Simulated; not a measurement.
**Molecular dynamics, with input and output: GeH$_{6}$O (part 1 of 3)**

The run: molecular dynamics of GeH$_{6}$O. Method and program: RKS revPBE/def2-SVP.

It belongs to a series of runs on one base structure; here: dynamics from the highest image of the converged band. Figures and captions count atoms from 1; the log counts them from 0 in places.

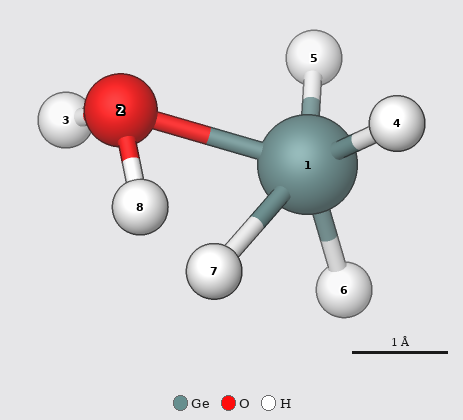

**Figure 1.** The structure as given in the input (ball-and-stick view, seen at a tilt; atoms are numbered from 1 in the order of the input). Sticks mark near contacts.

Input file:
```yaml
crystal:
  periodic: [false, false, false]
  atoms:
    - { symbol: Ge, position_ang: [0.02044, -0.068039, -0.045546] }
    - { symbol: O, position_ang: [0.238818, -0.206114, 2.01284] }
    - { symbol: H, position_ang: [-0.611265, -0.323615, 2.489833] }
    - { symbol: H, position_ang: [1.320737, 0.39696, -0.746958] }
    - { symbol: H, position_ang: [-0.8608, 1.214338, 0.200225] }
    - { symbol: H, position_ang: [-0.884811, -1.032232, -0.867101] }
    - { symbol: H, position_ang: [0.919954, -1.657879, 0.577234] }
    - { symbol: H, position_ang: [0.663327, -1.208019, 1.517773] }
basis:
  gaussian: { orbitals: def2-SVP }
hamiltonian:
  xc: revpbe
md:
  timestep: 0.5
  n_steps: 200
  ensemble: nve
  temperature: 100.0
  initial_velocities: maxwell_boltzmann
  seed: 8907
```

Hardware: 1 thread of AMD EPYC (Zen 5), 24 GiB of memory available, shared host.

Run as:
```bash
dft run input.yaml --threads 1 --pin off --max-ram 2048MiB --backend cpu --events-out ev --progress --plain --runs-dir out
```

Output:
```
Engine: dft, x86_64-unknown-linux-gnu
Functional definition: revPBE
  parameter kappa = 1.245
  parameter beta = 0.06672455060314922
  exchange = pbe_x(kappa = kappa, mu = beta*pi^2/3)
  correlation = pbe_c(beta = beta)
842 factors; their error is unknown
mean field evaluation 1: about -58642.4130 eV, gradient 5.2e1 eV
mean field evaluation 2: about -58611.2756 eV, gradient 1.3e2 eV
mean field evaluation 4: about -58646.8746 eV, gradient 6.6e0 eV
mean field evaluation 8: about -58646.9294 eV, gradient 3.2e-1 eV
mean field evaluation 16: about -58646.8874 eV, gradient 8.0e-5 eV
mean field -58646.88741995 eV, -2155.2333603953 hartree, gradient 1.3e-5 eV, S^2 0.000000; 0 other end points of the search recorded, 0 dependent functions left out
the calculation of the forces begins
reference -58646.88746089 eV, -2155.2333618995 hartree; 23, 23 occupied and 53, 53 virtual orbitals, 842 factors
md step     0: t =     0.00 fs  T =   100.0 K  F+E_penalty+E_count = -58646.88741995 eV  E_kin = 0.077556 eV  conserved = -58646.80986396 eV  (26 SCF iters)
these checks for a lower state are left out or cut short: starts, cluster_reference, orbital_swaps, neighbouring_geometries, increment
842 factors; their error is unknown
mean field -58646.88554712 eV, -2155.2332915699 hartree, gradient 9.3e-6 eV, S^2 0.000000; 0 other end points of the search recorded, 0 dependent functions left out
the calculation of the forces begins
reference -58646.88558797 eV, -2155.2332930712 hartree; 23, 23 occupied and 53, 53 virtual orbitals, 842 factors
md step     1: t =     0.50 fs  T =    97.6 K  F+E_penalty+E_count = -58646.88554712 eV  E_kin = 0.075710 eV  conserved = -58646.80983727 eV  (29 SCF iters)
[... from here on the SCF iterations and repeated set-up lines of each step are left out, up to the last step ...]
md step     2: t =     1.00 fs  T =    90.9 K  F+E_penalty+E_count = -58646.88028695 eV  E_kin = 0.070536 eV  conserved = -58646.80975105 eV  (29 SCF iters)
md step     3: t =     1.50 fs  T =    81.7 K  F+E_penalty+E_count = -58646.87300299 eV  E_kin = 0.063366 eV  conserved = -58646.80963741 eV  (29 SCF iters)
md step     4: t =     2.00 fs  T =    72.1 K  F+E_penalty+E_count = -58646.86547263 eV  E_kin = 0.055931 eV  conserved = -58646.80954199 eV  (29 SCF iters)
md step     5: t =     2.50 fs  T =    64.1 K  F+E_penalty+E_count = -58646.85918820 eV  E_kin = 0.049689 eV  conserved = -58646.80949929 eV  (29 SCF iters)
md step     6: t =     3.00 fs  T =    58.4 K  F+E_penalty+E_count = -58646.85483132 eV  E_kin = 0.045318 eV  conserved = -58646.80951333 eV  (29 SCF iters)
md step     7: t =     3.50 fs  T =    55.0 K  F+E_penalty+E_count = -58646.85220706 eV  E_kin = 0.042648 eV  conserved = -58646.80955872 eV  (29 SCF iters)
md step     8: t =     4.00 fs  T =    52.9 K  F+E_penalty+E_count = -58646.85062251 eV  E_kin = 0.041022 eV  conserved = -58646.80960073 eV  (29 SCF iters)
md step     9: t =     4.50 fs  T =    51.3 K  F+E_penalty+E_count = -58646.84941827 eV  E_kin = 0.039802 eV  conserved = -58646.80961634 eV  (29 SCF iters)
md step    10: t =     5.00 fs  T =    49.9 K  F+E_penalty+E_count = -58646.84832992 eV  E_kin = 0.038726 eV  conserved = -58646.80960356 eV  (29 SCF iters)
md step    11: t =     5.50 fs  T =    48.9 K  F+E_penalty+E_count = -58646.84753180 eV  E_kin = 0.037955 eV  conserved = -58646.80957664 eV  (29 SCF iters)
md step    12: t =     6.00 fs  T =    48.8 K  F+E_penalty+E_count = -58646.84742457 eV  E_kin = 0.037869 eV  conserved = -58646.80955533 eV  (29 SCF iters)
md step    13: t =     6.50 fs  T =    50.0 K  F+E_penalty+E_count = -58646.84832711 eV  E_kin = 0.038772 eV  conserved = -58646.80955549 eV  (29 SCF iters)
md step    14: t =     7.00 fs  T =    52.4 K  F+E_penalty+E_count = -58646.85022208 eV  E_kin = 0.040638 eV  conserved = -58646.80958422 eV  (29 SCF iters)
md step    15: t =     7.50 fs  T =    55.5 K  F+E_penalty+E_count = -58646.85264301 eV  E_kin = 0.043005 eV  conserved = -58646.80963753 eV  (29 SCF iters)
md step    16: t =     8.00 fs  T =    58.1 K  F+E_penalty+E_count = -58646.85473884 eV  E_kin = 0.045038 eV  conserved = -58646.80970071 eV  (29 SCF iters)
md step    17: t =     8.50 fs  T =    59.0 K  F+E_penalty+E_count = -58646.85551012 eV  E_kin = 0.045759 eV  conserved = -58646.80975148 eV  (29 SCF iters)
md step    18: t =     9.00 fs  T =    57.3 K  F+E_penalty+E_count = -58646.85416892 eV  E_kin = 0.044404 eV  conserved = -58646.80976535 eV  (26 SCF iters)
md step    19: t =     9.50 fs  T =    52.6 K  F+E_penalty+E_count = -58646.85052123 eV  E_kin = 0.040795 eV  conserved = -58646.80972593 eV  (29 SCF iters)
md step    20: t =    10.00 fs  T =    45.9 K  F+E_penalty+E_count = -58646.84520905 eV  E_kin = 0.035572 eV  conserved = -58646.80963687 eV  (29 SCF iters)
md step    21: t =    10.50 fs  T =    38.8 K  F+E_penalty+E_count = -58646.83964022 eV  E_kin = 0.030114 eV  conserved = -58646.80952618 eV  (29 SCF iters)
md step    22: t =    11.00 fs  T =    33.7 K  F+E_penalty+E_count = -58646.83554534 eV  E_kin = 0.026108 eV  conserved = -58646.80943687 eV  (29 SCF iters)
md step    23: t =    11.50 fs  T =    32.1 K  F+E_penalty+E_count = -58646.83431505 eV  E_kin = 0.024911 eV  conserved = -58646.80940441 eV  (30 SCF iters)
md step    24: t =    12.00 fs  T =    34.8 K  F+E_penalty+E_count = -58646.83646117 eV  E_kin = 0.027026 eV  conserved = -58646.80943505 eV  (30 SCF iters)
md step    25: t =    12.50 fs  T =    41.3 K  F+E_penalty+E_count = -58646.84152020 eV  E_kin = 0.032018 eV  conserved = -58646.80950263 eV  (30 SCF iters)
md step    26: t =    13.00 fs  T =    50.1 K  F+E_penalty+E_count = -58646.84844733 eV  E_kin = 0.038881 eV  conserved = -58646.80956637 eV  (30 SCF iters)
md step    27: t =    13.50 fs  T =    60.1 K  F+E_penalty+E_count = -58646.85624018 eV  E_kin = 0.046645 eV  conserved = -58646.80959499 eV  (30 SCF iters)
md step    28: t =    14.00 fs  T =    70.7 K  F+E_penalty+E_count = -58646.86443107 eV  E_kin = 0.054851 eV  conserved = -58646.80957988 eV  (30 SCF iters)
md step    29: t =    14.50 fs  T =    82.1 K  F+E_penalty+E_count = -58646.87323465 eV  E_kin = 0.063700 eV  conserved = -58646.80953446 eV  (30 SCF iters)
md step    30: t =    15.00 fs  T =    95.3 K  F+E_penalty+E_count = -58646.88335887 eV  E_kin = 0.073876 eV  conserved = -58646.80948294 eV  (30 SCF iters)
md step    31: t =    15.50 fs  T =   111.1 K  F+E_penalty+E_count = -58646.89563439 eV  E_kin = 0.086184 eV  conserved = -58646.80945033 eV  (29 SCF iters)
md step    32: t =    16.00 fs  T =   130.4 K  F+E_penalty+E_count = -58646.91062666 eV  E_kin = 0.101170 eV  conserved = -58646.80945659 eV  (29 SCF iters)
md step    33: t =    16.50 fs  T =   153.2 K  F+E_penalty+E_count = -58646.92833680 eV  E_kin = 0.118824 eV  conserved = -58646.80951302 eV  (28 SCF iters)
md step    34: t =    17.00 fs  T =   178.5 K  F+E_penalty+E_count = -58646.94804099 eV  E_kin = 0.138418 eV  conserved = -58646.80962336 eV  (28 SCF iters)
md step    35: t =    17.50 fs  T =   204.4 K  F+E_penalty+E_count = -58646.96827359 eV  E_kin = 0.158492 eV  conserved = -58646.80978144 eV  (28 SCF iters)
md step    36: t =    18.00 fs  T =   228.2 K  F+E_penalty+E_count = -58646.98697416 eV  E_kin = 0.177005 eV  conserved = -58646.80996911 eV  (26 SCF iters)
md step    37: t =    18.50 fs  T =   247.2 K  F+E_penalty+E_count = -58647.00183984 eV  E_kin = 0.191694 eV  conserved = -58646.81014573 eV  (28 SCF iters)
md step    38: t =    19.00 fs  T =   258.8 K  F+E_penalty+E_count = -58647.01098821 eV  E_kin = 0.200745 eV  conserved = -58646.81024323 eV  (28 SCF iters)
md step    39: t =    19.50 fs  T =   262.8 K  F+E_penalty+E_count = -58647.01399350 eV  E_kin = 0.203822 eV  conserved = -58646.81017190 eV  (27 SCF iters)
md step    40: t =    20.00 fs  T =   262.1 K  F+E_penalty+E_count = -58647.01312607 eV  E_kin = 0.203256 eV  conserved = -58646.80987044 eV  (27 SCF iters)
md step    41: t =    20.50 fs  T =   263.8 K  F+E_penalty+E_count = -58647.01402150 eV  E_kin = 0.204621 eV  conserved = -58646.80940010 eV  (26 SCF iters)
md step    42: t =    21.00 fs  T =   277.8 K  F+E_penalty+E_count = -58647.02446096 eV  E_kin = 0.215455 eV  conserved = -58646.80900589 eV  (26 SCF iters)
md step    43: t =    21.50 fs  T =   311.5 K  F+E_penalty+E_count = -58647.05059433 eV  E_kin = 0.241592 eV  conserved = -58646.80900219 eV  (26 SCF iters)
md step    44: t =    22.00 fs  T =   364.8 K  F+E_penalty+E_count = -58647.09241206 eV  E_kin = 0.282910 eV  conserved = -58646.80950213 eV  (26 SCF iters)
md step    45: t =    22.50 fs  T =   428.1 K  F+E_penalty+E_count = -58647.14226481 eV  E_kin = 0.331992 eV  conserved = -58646.81027282 eV  (26 SCF iters)
md step    46: t =    23.00 fs  T =   486.7 K  F+E_penalty+E_count = -58647.18835527 eV  E_kin = 0.377442 eV  conserved = -58646.81091375 eV  (26 SCF iters)
md step    47: t =    23.50 fs  T =   528.0 K  F+E_penalty+E_count = -58647.22068914 eV  E_kin = 0.409532 eV  conserved = -58646.81115670 eV  (26 SCF iters)
md step    48: t =    24.00 fs  T =   547.0 K  F+E_penalty+E_count = -58647.23523079 eV  E_kin = 0.424248 eV  conserved = -58646.81098259 eV  (26 SCF iters)
md step    49: t =    24.50 fs  T =   546.5 K  F+E_penalty+E_count = -58647.23440272 eV  E_kin = 0.423863 eV  conserved = -58646.81053964 eV  (26 SCF iters)
md step    50: t =    25.00 fs  T =   535.0 K  F+E_penalty+E_count = -58647.22497288 eV  E_kin = 0.414963 eV  conserved = -58646.81001019 eV  (26 SCF iters)
md step    51: t =    25.50 fs  T =   523.1 K  F+E_penalty+E_count = -58647.21524062 eV  E_kin = 0.405700 eV  conserved = -58646.80954100 eV  (26 SCF iters)
md step    52: t =    26.00 fs  T =   520.2 K  F+E_penalty+E_count = -58647.21269457 eV  E_kin = 0.403471 eV  conserved = -58646.80922369 eV  (25 SCF iters)
md step    53: t =    26.50 fs  T =   533.0 K  F+E_penalty+E_count = -58647.22247245 eV  E_kin = 0.413365 eV  conserved = -58646.80910717 eV  (26 SCF iters)
md step    54: t =    27.00 fs  T =   563.8 K  F+E_penalty+E_count = -58647.24649974 eV  E_kin = 0.437284 eV  conserved = -58646.80921557 eV  (26 SCF iters)
md step    55: t =    27.50 fs  T =   610.6 K  F+E_penalty+E_count = -58647.28312909 eV  E_kin = 0.473588 eV  conserved = -58646.80954097 eV  (26 SCF iters)
md step    56: t =    28.00 fs  T =   667.0 K  F+E_penalty+E_count = -58647.32732417 eV  E_kin = 0.517294 eV  conserved = -58646.81003034 eV  (25 SCF iters)
md step    57: t =    28.50 fs  T =   723.5 K  F+E_penalty+E_count = -58647.37163999 eV  E_kin = 0.561090 eV  conserved = -58646.81054965 eV  (26 SCF iters)
md step    58: t =    29.00 fs  T =   770.5 K  F+E_penalty+E_count = -58647.40844625 eV  E_kin = 0.597578 eV  conserved = -58646.81086864 eV  (26 SCF iters)
md step    59: t =    29.50 fs  T =   803.0 K  F+E_penalty+E_count = -58647.43349817 eV  E_kin = 0.622770 eV  conserved = -58646.81072821 eV  (26 SCF iters)
md step    60: t =    30.00 fs  T =   824.7 K  F+E_penalty+E_count = -58647.44964046 eV  E_kin = 0.639582 eV  conserved = -58646.81005812 eV  (26 SCF iters)
md step    61: t =    30.50 fs  T =   848.7 K  F+E_penalty+E_count = -58647.46740627 eV  E_kin = 0.658189 eV  conserved = -58646.80921763 eV  (26 SCF iters)
md step    62: t =    31.00 fs  T =   890.3 K  F+E_penalty+E_count = -58647.49935153 eV  E_kin = 0.690471 eV  conserved = -58646.80888095 eV  (26 SCF iters)
md step    63: t =    31.50 fs  T =   955.2 K  F+E_penalty+E_count = -58647.55026455 eV  E_kin = 0.740839 eV  conserved = -58646.80942574 eV  (26 SCF iters)
md step    64: t =    32.00 fs  T =  1033.3 K  F+E_penalty+E_count = -58647.61188052 eV  E_kin = 0.801384 eV  conserved = -58646.81049640 eV  (26 SCF iters)
md step    65: t =    32.50 fs  T =  1104.5 K  F+E_penalty+E_count = -58647.66798495 eV  E_kin = 0.856620 eV  conserved = -58646.81136539 eV  (26 SCF iters)
md step    66: t =    33.00 fs  T =  1151.9 K  F+E_penalty+E_count = -58647.70498465 eV  E_kin = 0.893384 eV  conserved = -58646.81160052 eV  (26 SCF iters)
md step    67: t =    33.50 fs  T =  1170.0 K  F+E_penalty+E_count = -58647.71864775 eV  E_kin = 0.907397 eV  conserved = -58646.81125121 eV  (26 SCF iters)
md step    68: t =    34.00 fs  T =  1164.6 K  F+E_penalty+E_count = -58647.71382303 eV  E_kin = 0.903214 eV  conserved = -58646.81060928 eV  (26 SCF iters)
md step    69: t =    34.50 fs  T =  1147.9 K  F+E_penalty+E_count = -58647.70022117 eV  E_kin = 0.890265 eV  conserved = -58646.80995591 eV  (26 SCF iters)
md step    70: t =    35.00 fs  T =  1132.8 K  F+E_penalty+E_count = -58647.68805398 eV  E_kin = 0.878593 eV  conserved = -58646.80946135 eV  (26 SCF iters)
md step    71: t =    35.50 fs  T =  1129.5 K  F+E_penalty+E_count = -58647.68519759 eV  E_kin = 0.875996 eV  conserved = -58646.80920159 eV  (26 SCF iters)
md step    72: t =    36.00 fs  T =  1143.2 K  F+E_penalty+E_count = -58647.69581986 eV  E_kin = 0.886620 eV  conserved = -58646.80920021 eV  (26 SCF iters)
md step    73: t =    36.50 fs  T =  1173.9 K  F+E_penalty+E_count = -58647.71991837 eV  E_kin = 0.910465 eV  conserved = -58646.80945317 eV  (24 SCF iters)
md step    74: t =    37.00 fs  T =  1216.5 K  F+E_penalty+E_count = -58647.75341324 eV  E_kin = 0.943490 eV  conserved = -58646.80992322 eV  (24 SCF iters)
md step    75: t =    37.50 fs  T =  1261.5 K  F+E_penalty+E_count = -58647.78887521 eV  E_kin = 0.978370 eV  conserved = -58646.81050476 eV  (24 SCF iters)
md step    76: t =    38.00 fs  T =  1297.6 K  F+E_penalty+E_count = -58647.81737543 eV  E_kin = 1.006393 eV  conserved = -58646.81098287 eV  (25 SCF iters)
md step    77: t =    38.50 fs  T =  1316.3 K  F+E_penalty+E_count = -58647.83195386 eV  E_kin = 1.020901 eV  conserved = -58646.81105271 eV  (24 SCF iters)
md step    78: t =    39.00 fs  T =  1317.3 K  F+E_penalty+E_count = -58647.83217724 eV  E_kin = 1.021676 eV  conserved = -58646.81050158 eV  (26 SCF iters)
md step    79: t =    39.50 fs  T =  1311.8 K  F+E_penalty+E_count = -58647.82691202 eV  E_kin = 1.017385 eV  conserved = -58646.80952694 eV  (26 SCF iters)
md step    80: t =    40.00 fs  T =  1317.8 K  F+E_penalty+E_count = -58647.83089295 eV  E_kin = 1.022066 eV  conserved = -58646.80882711 eV  (26 SCF iters)
md step    81: t =    40.50 fs  T =  1347.9 K  F+E_penalty+E_count = -58647.85443735 eV  E_kin = 1.045386 eV  conserved = -58646.80905144 eV  (26 SCF iters)
md step    82: t =    41.00 fs  T =  1397.9 K  F+E_penalty+E_count = -58647.89424156 eV  E_kin = 1.084148 eV  conserved = -58646.81009384 eV  (24 SCF iters)
md step    83: t =    41.50 fs  T =  1448.9 K  F+E_penalty+E_count = -58647.93491755 eV  E_kin = 1.123732 eV  conserved = -58646.81118588 eV  (24 SCF iters)
md step    84: t =    42.00 fs  T =  1480.6 K  F+E_penalty+E_count = -58647.95999304 eV  E_kin = 1.148327 eV  conserved = -58646.81166561 eV  (24 SCF iters)
md step    85: t =    42.50 fs  T =  1483.3 K  F+E_penalty+E_count = -58647.96180870 eV  E_kin = 1.150386 eV  conserved = -58646.81142226 eV  (24 SCF iters)
md step    86: t =    43.00 fs  T =  1460.8 K  F+E_penalty+E_count = -58647.94367852 eV  E_kin = 1.132950 eV  conserved = -58646.81072882 eV  (24 SCF iters)
md step    87: t =    43.50 fs  T =  1426.3 K  F+E_penalty+E_count = -58647.91612542 eV  E_kin = 1.106201 eV  conserved = -58646.80992458 eV  (24 SCF iters)
md step    88: t =    44.00 fs  T =  1395.7 K  F+E_penalty+E_count = -58647.89171864 eV  E_kin = 1.082464 eV  conserved = -58646.80925447 eV  (23 SCF iters)
md step    89: t =    44.50 fs  T =  1382.6 K  F+E_penalty+E_count = -58647.88111764 eV  E_kin = 1.072264 eV  conserved = -58646.80885404 eV  (24 SCF iters)
```

The revPBE/def2-SVP dynamics run behind this (8 atoms in its input) needed 1.9 min on one thread of AMD EPYC 9B45 (Zen 5). The machine was shared, so the time is rough. The program was a development build.
